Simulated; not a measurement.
# Hf3AlN: from a guess to a relaxed structure, part 2 of 3

The task: take a trial cell of Hf3AlN to zero force and stress.

DFT PBE, scalar-relativistic, plane waves, PAW. Earlier steps stand in the parts before.

## 3. Rough relaxation on the coarse mesh

The input, input.yaml:

```yaml
crystal:
  lattice:
    - [5.05430822, 0.0, 0.0]
    - [-2.52715411, 4.37715932, 0.0]
    - [0.0, 0.0, 4.29532182]
  atoms:
    - { symbol: Hf, position: [0.5, 0.0, 0.5] }
    - { symbol: Hf, position: [0.0, 0.5, 0.5] }
    - { symbol: Hf, position: [0.5, 0.5, 0.5] }
    - { symbol: Al, position: [0.0, 0.0, 0.0] }
    - { symbol: "N", position: [0.0, 0.0, 0.5] }
basis:
  ecutwfc: 420
kpoints:
  mp_grid: { grid: [6, 6, 4] }
hamiltonian:
  xc: pbe
scf:
  occupations: { method: gaussian, width: 0.1 }
  lower_state_search: "off"
output:
  forces: true
  stress: true
  eigenvalues: true
relax:
  adjacent_minimum: "off"
  f_tol: 0.04
  max_steps: 70
  cell: { stress_tol: 0.4 }
```

The run is started by

```bash
$ dft run input.yaml --threads 1 --pin off --max-ram 2560MiB --backend cpu --events-out ev --progress --plain --runs-dir out
```

The program printed:

```text
Warning: RAYON_NUM_THREADS=1 ignored (pool sized by the plan → 1); use --threads N
Engine: dft, aarch64-unknown-linux-gnu
Pseudopotentials: kind: paw
Pseudopotential: Hf, paw, valence charge 26, recommended cutoff 420 eV (normal), Hf.paw
Pseudopotential: Al, paw, valence charge 3, recommended cutoff 420 eV (normal), Al.paw
Pseudopotential: N, paw, valence charge 5, recommended cutoff 420 eV (normal), N.paw
Functional definition: PBE
  parameter kappa = 0.804
  parameter beta = 0.06672455060314922
  exchange = pbe_x(kappa = kappa, mu = beta*pi^2/3)
  correlation = pbe_c(beta = beta)
Crystal: 5 atoms, lattice volume = 95.028 Å³
Basis set: ecut = 420 eV, 1881 PW (Γ), exchange–correlation on 72×72×60 points (8 copies of the dense FFT grid, shifted against one another)
Bands: 52, of which v1, the nominal top of the filled ones, is band 43 counted from 1 (42 counted from 0)
Symmetry: 24 space group operations
Space group: P6/mmm (ITA 191), of the structure as read, at distance tolerance 4.6e-5 Å
k-points: 21 of 144
Non-local potential: Hf, projectors of the file, l = 0: 3, l = 1: 2, l = 2: 2, l = 3: 3
Non-local potential: Al, projectors of the file, l = 0: 2, l = 1: 2, l = 2: 1
Non-local potential: N, projectors of the file, l = 0: 2, l = 1: 2, l = 2: 1
PAW form: soft (Blöchl's): semilocal exchange-correlation on the pseudo side does not see the compensation charge
PAW one-centre angular grid: Hf, 590 points (default); XC on 64 Gauss nodes
PAW one-centre angular grid: Al, 110 points (default); XC on 64 Gauss nodes
PAW one-centre angular grid: N, 110 points (default); XC on 64 Gauss nodes
Initial density: superposition of atomic densities (neutral atoms: chi_scale 0, normalization atom), corrected by the library's trained network
Initial wavefunctions: pseudopotential atomic-orbital guess
Functional: x = pbe(κ = 0.804, μ = 0.2195149727645171), c = pbe(β = 0.06672455060314922)
SCF iter   1: F=—  HF=-48080.942603 eV  |F-HF|=—  |Δ(HF+E_count)|=         —  Δρ=1.41e-2  dr2=2.45e-1  ethr=1.77e-3  ⟨swp⟩=5.3  Hψ=3413  notcnv=0  defer=5
preconditioner: auto → Kerker (q_TF=auto, 2.683 Å⁻¹)  [metal: Δε(μ)=0.023 eV  Ē_g=16.587 eV  σ=0.100 eV  W_gap=0.13  n_scr=26 (ndim 8)  ℏωp=34.1 eV  f_vac=0.001  D(μ)=2.73/eV (n_scr^D=20)]
SCF iter   2: F=—  HF=-48080.901279 eV  |F-HF|=—  |Δ(HF+E_count)|=   4.13e-2  Δρ=6.17e-3  dr2=4.14e-2  ethr=2.85e-4  ⟨swp⟩=2.0  Hψ=1408  notcnv=0  defer=18
SCF iter   3: F=—  HF=-48080.893706 eV  |F-HF|=—  |Δ(HF+E_count)|=   7.57e-3  Δρ=3.04e-3  dr2=1.18e-2  ethr=4.81e-5  ⟨swp⟩=1.6  Hψ=1053  notcnv=0  defer=18
SCF iter   4: F=—  HF=-48080.892222 eV  |F-HF|=—  |Δ(HF+E_count)|=   1.48e-3  Δρ=9.99e-4  dr2=9.16e-4  ethr=1.37e-5  ⟨swp⟩=2.0  Hψ=1681  notcnv=0  defer=18
SCF iter   5: F=—  HF=-48080.891191 eV  |F-HF|=—  |Δ(HF+E_count)|=   1.03e-3  Δρ=5.05e-4  dr2=2.53e-4  ethr=1.07e-6  ⟨swp⟩=2.0  Hψ=1959  notcnv=0  defer=18
SCF iter   6: F=—  HF=-48080.891142 eV  |F-HF|=—  |Δ(HF+E_count)|=   4.84e-5  Δρ=1.17e-4  dr2=2.04e-5  ethr=2.94e-7  ⟨swp⟩=2.0  Hψ=1643  notcnv=0  defer=18
SCF iter   7: F=—  HF=-48080.891303 eV  |F-HF|=—  |Δ(HF+E_count)|=   1.60e-4  Δρ=3.47e-5  dr2=1.80e-6  ethr=2.38e-8  ⟨swp⟩=2.3  Hψ=1795  notcnv=0  defer=33
SCF iter   8: F=—  HF=-48080.891303 eV  |F-HF|=—  |Δ(HF+E_count)|=   1.27e-7  Δρ=8.58e-6  dr2=1.77e-7  ethr=2.10e-9  ⟨swp⟩=2.0  Hψ=1304  notcnv=0  defer=33
SCF iter   9: F=-48080.891303 eV  HF=-48080.891303 eV  |F-HF|=1.01e-8  |Δ(HF+E_count)|=   4.86e-8  Δρ=2.96e-6  dr2=1.81e-8  ethr=1.16e-10  ⟨swp⟩=9.5  Hψ=4501  notcnv=0
SCF 1 converged in 9 iterations: F = -48080.891303 eV  dr2 = 1.81e-8
relax step   1: F+E_penalty+E_count = -48080.89130261 eV  Δ(F+E_penalty+E_count) = +0.000e0 eV  max|allowed force component| = 6.688e-30 eV/Å  Δτ_max = 0.0000 Å  P = +8.450 GPa  Ω = 95.028 Å³  (9 SCF iters, dr2 threshold 1.00e-7 eV, accepted)
Crystal: 5 atoms, lattice volume = 99.327 Å³
Basis set: ecut = 420 eV, 1939 PW (Γ), exchange–correlation on 72×72×60 points (8 copies of the dense FFT grid, shifted against one another)
Initial density: handed on by an earlier stage of this run
Initial wavefunctions: those handed on with the density
iter 1 solved again at ethr=9.62e-4 eV; its pass at ethr=3.10e-3 eV (dr2=8.27e-1 eV) is discarded
SCF iter   1: F=—  HF=-48082.462185 eV  |F-HF|=—  |Δ(HF+E_count)|=         —  Δρ=2.17e-2  dr2=8.31e-1  ethr=9.62e-4  ⟨swp⟩=1.3  Hψ=6015  notcnv=0
preconditioner: auto → Kerker (q_TF=auto, 2.664 Å⁻¹)  [metal: Δε(μ)=0.007 eV  Ē_g=16.463 eV  σ=0.100 eV  W_gap=0.04  n_scr=26 (ndim 8)  ℏωp=33.3 eV  f_vac=0.000  D(μ)=4.95/eV (n_scr^D=44)]
SCF iter   2: F=—  HF=-48082.340639 eV  |F-HF|=—  |Δ(HF+E_count)|=   1.22e-1  Δρ=8.63e-3  dr2=1.04e-1  ethr=9.62e-4  ⟨swp⟩=2.2  Hψ=1580  notcnv=0
SCF iter   3: F=—  HF=-48082.321271 eV  |F-HF|=—  |Δ(HF+E_count)|=   1.94e-2  Δρ=4.89e-3  dr2=4.42e-2  ethr=1.20e-4  ⟨swp⟩=2.2  Hψ=1895  notcnv=0  defer=2
SCF iter   4: F=—  HF=-48082.312188 eV  |F-HF|=—  |Δ(HF+E_count)|=   9.08e-3  Δρ=1.43e-3  dr2=2.98e-3  ethr=5.14e-5  ⟨swp⟩=2.0  Hψ=1726  notcnv=0  defer=2
SCF iter   5: F=—  HF=-48082.308430 eV  |F-HF|=—  |Δ(HF+E_count)|=   3.76e-3  Δρ=9.34e-4  dr2=1.19e-3  ethr=3.47e-6  ⟨swp⟩=2.0  Hψ=1951  notcnv=0  defer=2
SCF iter   6: F=—  HF=-48082.308135 eV  |F-HF|=—  |Δ(HF+E_count)|=   2.95e-4  Δρ=3.91e-4  dr2=2.95e-4  ethr=1.39e-6  ⟨swp⟩=2.0  Hψ=1695  notcnv=0  defer=2
SCF iter   7: F=—  HF=-48082.308142 eV  |F-HF|=—  |Δ(HF+E_count)|=   6.11e-6  Δρ=1.16e-4  dr2=1.88e-5  ethr=3.43e-7  ⟨swp⟩=2.0  Hψ=1821  notcnv=0  defer=8
SCF iter   8: F=—  HF=-48082.308134 eV  |F-HF|=—  |Δ(HF+E_count)|=   7.17e-6  Δρ=3.87e-5  dr2=1.58e-6  ethr=2.18e-8  ⟨swp⟩=2.0  Hψ=1794  notcnv=0  defer=9
SCF iter   9: F=-48082.308134 eV  HF=-48082.308134 eV  |F-HF|=3.81e-8  |Δ(HF+E_count)|=   2.49e-7  Δρ=6.99e-6  dr2=5.07e-8  ethr=5.81e-10  ⟨swp⟩=11.0  Hψ=5652  notcnv=0
SCF 2 converged in 9 iterations: F = -48082.308134 eV  dr2 = 5.07e-8
relax step   2: F+E_penalty+E_count = -48082.30813411 eV  Δ(F+E_penalty+E_count) = -1.417e0 eV  max|allowed force component| = 2.858e-28 eV/Å  Δτ_max = 0.0000 Å  P = -2.042 GPa  Ω = 99.327 Å³  energy of the carried Pulay correction = -5.230e-3 eV  (9 SCF iters, dr2 threshold 5.00e-7 eV, accepted)
Crystal: 5 atoms, lattice volume = 96.229 Å³
Basis set: ecut = 420 eV, 1867 PW (Γ), exchange–correlation on 72×72×60 points (8 copies of the dense FFT grid, shifted against one another)
iter 1 solved again at ethr=2.46e-4 eV; its pass at ethr=3.10e-3 eV (dr2=2.12e-1 eV) is discarded
SCF iter   1: F=—  HF=-48083.077968 eV  |F-HF|=—  |Δ(HF+E_count)|=         —  Δρ=1.37e-2  dr2=2.13e-1  ethr=2.46e-4  ⟨swp⟩=1.4  Hψ=6094  notcnv=0
preconditioner: auto → Kerker (q_TF=auto, 2.678 Å⁻¹)  [metal: Δε(μ)=0.062 eV  Ē_g=16.565 eV  σ=0.100 eV  W_gap=0.34  n_scr=26 (ndim 8)  ℏωp=33.9 eV  f_vac=0.000  D(μ)=2.81/eV (n_scr^D=20)]
SCF iter   2: F=—  HF=-48083.040303 eV  |F-HF|=—  |Δ(HF+E_count)|=   3.77e-2  Δρ=5.50e-3  dr2=2.08e-2  ethr=2.46e-4  ⟨swp⟩=2.2  Hψ=1915  notcnv=0
SCF iter   3: F=—  HF=-48083.035686 eV  |F-HF|=—  |Δ(HF+E_count)|=   4.62e-3  Δρ=2.62e-3  dr2=6.47e-3  ethr=2.42e-5  ⟨swp⟩=2.5  Hψ=1852  notcnv=0
SCF iter   4: F=—  HF=-48083.034485 eV  |F-HF|=—  |Δ(HF+E_count)|=   1.20e-3  Δρ=7.05e-4  dr2=4.53e-4  ethr=7.52e-6  ⟨swp⟩=2.0  Hψ=1757  notcnv=0
SCF iter   5: F=—  HF=-48083.034284 eV  |F-HF|=—  |Δ(HF+E_count)|=   2.01e-4  Δρ=4.31e-4  dr2=1.68e-4  ethr=5.27e-7  ⟨swp⟩=2.0  Hψ=2011  notcnv=0
SCF iter   6: F=—  HF=-48083.034312 eV  |F-HF|=—  |Δ(HF+E_count)|=   2.82e-5  Δρ=1.15e-4  dr2=2.44e-5  ethr=1.95e-7  ⟨swp⟩=2.0  Hψ=1691  notcnv=0
SCF iter   7: F=—  HF=-48083.034306 eV  |F-HF|=—  |Δ(HF+E_count)|=   6.14e-6  Δρ=3.47e-5  dr2=2.94e-6  ethr=2.83e-8  ⟨swp⟩=2.0  Hψ=1497  notcnv=0
SCF iter   8: F=-48083.034305 eV  HF=-48083.034305 eV  |F-HF|=1.43e-7  |Δ(HF+E_count)|=   6.63e-7  Δρ=8.45e-6  dr2=1.10e-7  ethr=5.81e-10  ⟨swp⟩=10.5  Hψ=5876  notcnv=0
SCF 3 converged in 8 iterations: F = -48083.034305 eV  dr2 = 1.10e-7
relax step   3: F+E_penalty+E_count = -48083.03430530 eV  Δ(F+E_penalty+E_count) = -7.262e-1 eV  max|allowed force component| = 4.376e-29 eV/Å  Δτ_max = 0.0000 Å  P = -1.767 GPa  Ω = 96.229 Å³  energy of the carried Pulay correction = -3.137e-3 eV  (8 SCF iters, dr2 threshold 5.00e-7 eV, accepted)
[... 13 lines left out ...]
relax step   4: F+E_penalty+E_count = -48083.69638384 eV  Δ(F+E_penalty+E_count) = -6.621e-1 eV  max|allowed force component| = 1.362e-29 eV/Å  Δτ_max = 0.0000 Å  P = -0.866 GPa  Ω = 93.844 Å³  energy of the carried Pulay correction = -1.700e-3 eV  (8 SCF iters, dr2 threshold 5.00e-7 eV, accepted)
[... 13 lines left out ...]
relax step   5: F+E_penalty+E_count = -48083.98571888 eV  Δ(F+E_penalty+E_count) = -2.893e-1 eV  max|allowed force component| = 9.992e-30 eV/Å  Δτ_max = 0.0000 Å  P = +2.824 GPa  Ω = 91.210 Å³  energy of the carried Pulay correction = +8.742e-5 eV  (8 SCF iters, dr2 threshold 5.00e-7 eV, accepted)
[... 12 lines left out ...]
relax step   6: F+E_penalty+E_count = -48084.00633724 eV  Δ(F+E_penalty+E_count) = -2.062e-2 eV  max|allowed force component| = 2.945e-30 eV/Å  Δτ_max = 0.0000 Å  P = -0.212 GPa  Ω = 93.804 Å³  energy of the carried Pulay correction = -2.597e-3 eV  (7 SCF iters, dr2 threshold 5.00e-7 eV, accepted)
Basis set: ecut = 420 eV, 1823 PW (Γ), exchange–correlation on 80×80×48 points (8 copies of the dense FFT grid, shifted against one another)
Initial wavefunctions: pseudopotential atomic-orbital guess (no wavefunctions were taken with the density)
iter 1 solved again at ethr=1.34e-7 eV; its pass at ethr=3.10e-3 eV (dr2=1.15e-4 eV) is discarded
SCF iter   1: F=—  HF=-48084.033758 eV  |F-HF|=—  |Δ(HF+E_count)|=         —  Δρ=7.84e-4  dr2=1.14e-4  ethr=1.34e-7  ⟨swp⟩=3.0  Hψ=6220  notcnv=0
preconditioner: auto → Kerker (q_TF=auto, 2.689 Å⁻¹)  [metal: Δε(μ)=0.034 eV  Ē_g=16.636 eV  σ=0.100 eV  W_gap=0.19  n_scr=32 (ndim 8)  ℏωp=34.3 eV  f_vac=0.000  D(μ)=2.94/eV (n_scr^D=26)]
SCF iter   2: F=—  HF=-48084.033951 eV  |F-HF|=—  |Δ(HF+E_count)|=   1.94e-4  Δρ=4.14e-4  dr2=2.59e-5  ethr=1.33e-7  ⟨swp⟩=2.0  Hψ=1726  notcnv=0
SCF iter   3: F=—  HF=-48084.034455 eV  |F-HF|=—  |Δ(HF+E_count)|=   5.04e-4  Δρ=2.04e-4  dr2=6.21e-6  ethr=3.01e-8  ⟨swp⟩=2.0  Hψ=1723  notcnv=0
SCF iter   4: F=—  HF=-48084.034482 eV  |F-HF|=—  |Δ(HF+E_count)|=   2.71e-5  Δρ=3.11e-5  dr2=7.49e-7  ethr=7.22e-9  ⟨swp⟩=2.0  Hψ=1840  notcnv=0
SCF iter   5: F=—  HF=-48084.034482 eV  |F-HF|=—  |Δ(HF+E_count)|=   1.75e-8  Δρ=8.60e-6  dr2=3.47e-8  ethr=8.71e-10  ⟨swp⟩=2.0  Hψ=1994  notcnv=0
SCF iter   6: F=—  HF=-48084.034482 eV  |F-HF|=—  |Δ(HF+E_count)|=   5.11e-8  Δρ=3.38e-6  dr2=3.82e-9  ethr=4.03e-11  ⟨swp⟩=2.0  Hψ=1989  notcnv=0
SCF iter   7: F=-48084.034482 eV  HF=-48084.034482 eV  |F-HF|=8.37e-10  |Δ(HF+E_count)|=  2.18e-10  Δρ=8.83e-7  dr2=7.08e-10  ethr=3.72e-12  ⟨swp⟩=5.5  Hψ=4367  notcnv=0
SCF 7 converged in 7 iterations: F = -48084.034482 eV  dr2 = 7.08e-10
relax step   7: F+E_penalty+E_count = -48084.03448228 eV  Δ(F+E_penalty+E_count) = -2.815e-2 eV  max|allowed force component| = 3.892e-30 eV/Å  Δτ_max = 0.0000 Å  P = +0.100 GPa  Ω = 93.804 Å³  stress off target by 2.79e-1 GPa  SCF on the basis re-selected at this cell (its energy is not comparable with the rows above)  (7 SCF iters)
basis re-selected at this cell: Δ(F+E_penalty+E_count) = -2.815e-2 eV, ΔP = +0.313 GPa vs the last step (what re-selecting the basis moved, of the pressure what is left beyond the Pulay correction that the steps carried, after the strain that the cell walked since its last selection, with what the two solves' SCF thresholds leave and, on support functions, any second-order correction that the steps lacked; it is no measure of the basis error at this ecutwfc). The dense FFT grid was sized anew with the basis: this SCF ran on 40×40×24 points, the steps before it on 36×36×30, so part of this shift can come from that change (see relax.cell in the input reference). This SCF's stress stands 2.79e-1 GPa from its target on what of the cell is left free (relax.cell.stress_tol is 4.00e-1 GPa) and its largest allowed force component is 3.89e-30 eV/Å (relax.f_tol is 4.00e-2 eV/Å): within both
SCF converged after 7 iterations
Free energy (F): -48084.034482 eV
Harris-Foulkes:  -48084.034482 eV  (|F-HF|=8.37e-10)
Internal energy: -48084.019797 eV  (E = F + TS)
E sigma→0 (E₀):  -48084.027140 eV
Entropy (-TS):   -0.014685 eV (-2.937 meV/atom)
Fermi energy:    15.883190 eV
--- Per-component energies (eV) ---
  E_band       = -125.916254
  E_kinetic    = 1433.122046
  E_local      = -18459.427390  (includes V_loc(G=0)·N_el)
  E_nonlocal   = -3677.215676
  E_hartree    = 8619.092280
  E_xc         = -1000.792660
  E_vxc        = -904.972524  (∫ρ·V_xc dr)
  E_paw        = -21377.658732  (= ΣΔE_a)
  E_vpaw       = 4244.395718  (= ΣTr[D̂ρ^β])
  E_aug_tail   = 0.000089  (compensation charges beyond the density's cutoff)
  E_ewald      = -13621.139754
  E_smearing   = -0.014685  (= −TS)
  E_closure    = -0.000000  (closes the sum)
  Σ components = -48084.034482   (vs F -48084.034482, Δ=0.00e0)
--- Forces (eV/Å), atoms counted from 1 ---
  atom   1  Hf     0.00000000     0.00000000     0.00000000
  atom   2  Hf     0.00000000     0.00000000     0.00000000
  atom   3  Hf     0.00000000    -0.00000000     0.00000000
  atom   4  Al    -0.00000000     0.00000000     0.00000000
  atom   5  N      0.00000000     0.00000000     0.00000000
  max |Σ_I F_I| component: 3.16e-30 eV/Å
--- Stress (GPa, compression-positive) ---
        0.278567       0.000000       0.000000
        0.000000       0.278567       0.000000
        0.000000       0.000000      -0.256125
  P = ⅓ Tr σ = 0.1003 GPa (1.003 kbar)
--- Band table (eV; the first three rows and the last of 21) ---
  k-point 0: bands = ["-45.9679", "-45.8234", "-45.8234", "-15.5215", "-15.0536", "-15.0536", "-14.5959", "-14.3852", "-14.3852", "-14.2284", "-13.8598", "-13.8598", "0.3184", "4.0664", "4.0897", "4.0897", "4.0956", "4.0993", "4.0993", "4.1028", "4.1122", "4.1122", "4.1125", "4.1266", "4.1349", "4.1349", "4.1812", "4.1812", "4.1953", "4.1994", "4.1994", "4.2018", "4.2018", "4.2481", "10.1971", "11.0928", "11.4918", "11.4918", "13.4503", "13.6782", "13.6782", "16.1212", "16.1302", "16.2074", "16.2074", "17.3063", "17.3063", "17.9440", "19.4186", "19.4186", "20.0151", "20.0151"]
  k-point 1: bands = ["-45.9649", "-45.8207", "-45.8207", "-15.5094", "-15.0433", "-15.0433", "-14.6891", "-14.4632", "-14.4632", "-14.2226", "-13.8548", "-13.8548", "0.5804", "4.0668", "4.0904", "4.0904", "4.0979", "4.1034", "4.1039", "4.1059", "4.1059", "4.1074", "4.1074", "4.1309", "4.1322", "4.1322", "4.1834", "4.1834", "4.1926", "4.1926", "4.1947", "4.2047", "4.2047", "4.2492", "9.5519", "11.3316", "11.7755", "11.7755", "14.1567", "14.1567", "14.1644", "14.2697", "15.1242", "15.1242", "16.4375", "17.3972", "17.3972", "20.1796", "20.1796", "20.3569", "20.3574", "20.7826"]
  k-point 2: bands = ["-45.9619", "-45.8179", "-45.8179", "-15.4973", "-15.0329", "-15.0329", "-14.7805", "-14.5400", "-14.5400", "-14.2167", "-13.8497", "-13.8497", "0.8769", "4.0673", "4.0906", "4.0911", "4.0911", "4.0962", "4.1024", "4.1024", "4.1125", "4.1125", "4.1127", "4.1296", "4.1296", "4.1353", "4.1856", "4.1856", "4.1869", "4.1869", "4.1942", "4.2080", "4.2080", "4.2503", "8.6416", "12.0679", "12.3117", "12.3117", "13.3338", "13.6618", "13.6618", "14.5624", "14.5624", "15.3129", "16.3420", "19.7613", "20.0725", "20.0725", "20.3473", "20.3473", "20.6429", "20.6429"]
  k-point 20: bands = ["-45.8904", "-45.8904", "-45.8180", "-14.9131", "-14.9131", "-14.8742", "-14.6613", "-14.6613", "-14.5407", "-14.4311", "-14.4311", "-14.0405", "1.0494", "4.1060", "4.1060", "4.1073", "4.1166", "4.1166", "4.1166", "4.1227", "4.1249", "4.1249", "4.1292", "4.1292", "4.1295", "4.1380", "4.1380", "4.1632", "4.1632", "4.1647", "4.1755", "4.1841", "4.1841", "4.2003", "8.4428", "11.1514", "11.1514", "14.0133", "14.0133", "15.3038", "15.3261", "15.3261", "15.3888", "15.3888", "16.0426", "18.9484", "18.9484", "19.1184", "19.5117", "19.9362", "19.9362", "20.0562"]
--- Relaxed structure (6 steps of the walk, 6 accepted, 1 SCFs on fresh bases) ---
  F+E_penalty+E_count = -48084.03448228 eV   max|allowed force component| = 3.892e-30 eV/Å   (the final SCF, on the basis selected at the relaxed cell)
  cell:  # Å, volume = 93.8039 Å³
    - [5.58921480983061, -7.110459904347383e-35, 0.0]
    - [-2.794607404915305, 4.840402012521517, 0.0]
    - [0.0, 0.0, 3.467277096418659]
  atoms:
    - { symbol: Hf, position: [0.5, 5.073696901357424e-35, 0.4999999999999999] }
    - { symbol: Hf, position: [-2.7755575615628914e-17, 0.49999999999999994, 0.4999999999999999] }
    - { symbol: Hf, position: [0.5, 0.49999999999999994, 0.4999999999999999] }
    - { symbol: Al, position: [4.3125154470143286e-36, -1.709565441920794e-35, 0.0] }
    - { symbol: N, position: [-2.689318624888411e-35, -2.0762282712871844e-35, 0.4999999999999999] }
```

Wall time 60 s (1 thread of Arm Neoverse V2, shared host); peak memory 0.41 GiB.

Step by step:

```csv
step,E - E(step 1) (eV/cell),largest force component (eV/Å),pressure (GPa),volume (Å³)
1,0.0000,0.0000,8.45,95.03
2,-1.4168,0.0000,-2.04,99.33
3,-2.1430,0.0000,-1.77,96.23
4,-2.8051,0.0000,-0.87,93.84
5,-3.0944,0.0000,2.82,91.21
6,-3.1150,0.0000,-0.21,93.80
7,-3.1432,0.0000,0.10,93.80
```

Step 1 is the start. Step 7 repeats the geometry before it on a plane-wave basis chosen anew for that cell, so its energy need not be comparable with the rows above.

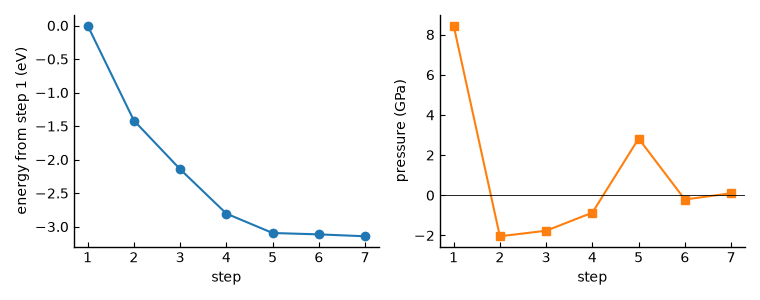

Energy and pressure along the relaxation.

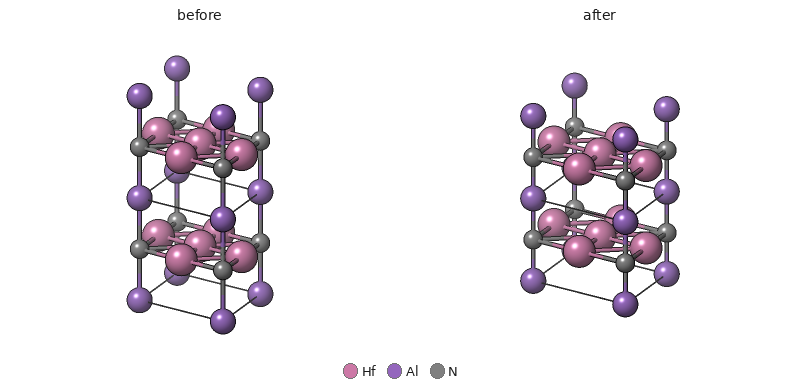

Before and after, at one scale.

|  | before | after | change |
| --- | --- | --- | --- |
| a (Å) | 5.054 | 5.589 | +10.6 % |
| b (Å) | 5.054 | 5.589 | +10.6 % |
| c (Å) | 4.295 | 3.467 | -19.3 % |
| volume (Å³/atom) | 19.01 | 18.76 | -1.3 % |
| shortest distance (Å) | 2.148 | 1.734 | -19.3 % |
| space group (0.01 Å) | P6/mmm | P6/mmm | same |

Forces and stress were held to the start's 24 operations: a distortion of lower symmetry was not tested.

## 4. Coarse relaxation, continued

The end of the coarse run is made exact in the group found at a tolerance of 0.06 Å and reduced to its primitive cell.

input.yaml: that of step 3 with these lines changed.

```diff
@@ -2,5 +2,5 @@
   lattice:
-    - [5.05430822, 0.0, 0.0]
-    - [-2.52715411, 4.37715932, 0.0]
-    - [0.0, 0.0, 4.29532182]
+    - [5.5892148098, 0.0, 0.0]
+    - [-2.7946074049, 4.8404020125, 0.0]
+    - [0.0, 0.0, 3.4672770964]
   atoms:
@@ -14,3 +14,3 @@
 kpoints:
-  mp_grid: { grid: [6, 6, 4] }
+  mp_grid: { grid: [6, 6, 6] }
 hamiltonian:
```

The run is started by

```bash
$ dft run input.yaml --threads 1 --pin off --max-ram 2560MiB --backend cpu --events-out ev --progress --plain --runs-dir out
```

The program printed, cut to the lines that bear on the results:

```text
[...]
relax step   4: F+E_penalty+E_count = -48083.99162422 eV  Δ(F+E_penalty+E_count) = -8.836e-4 eV  max|allowed force component| = 6.528e-30 eV/Å  Δτ_max = 0.0000 Å  P = -0.051 GPa  Ω = 94.725 Å³  stress off target by 1.32e-1 GPa  SCF on the basis re-selected at this cell (its energy is not [...]
SCF converged after 4 iterations
Free energy (F): -48083.991624 eV
[...]
E sigma→0 (E₀):  -48083.984506 eV
[...]
  cell:  # Å, volume = 94.7248 Å³
    - [5.6173893503658485, 0.0, 0.0]
    - [-2.8086946751829243, 4.864801880364989, 0.0]
    - [0.0, 0.0, 3.466281554113676]
  atoms:
    - { symbol: Hf, position: [0.5, 8.548339795354106e-38, 0.5] }
    - { symbol: Hf, position: [0.0, 0.5, 0.5] }
    - { symbol: Hf, position: [0.5, 0.5, 0.5] }
    - { symbol: Al, position: [9.494002500129234e-39, 7.771217995776462e-39, 0.0] }
    - { symbol: N, position: [-2.1150829493793925e-38, -3.1084871983105843e-38, 0.5] }
```

Wall time 39 s (1 thread of Arm Neoverse V2, shared host); peak memory 0.42 GiB.

(Part 2 of 3 ends here.)
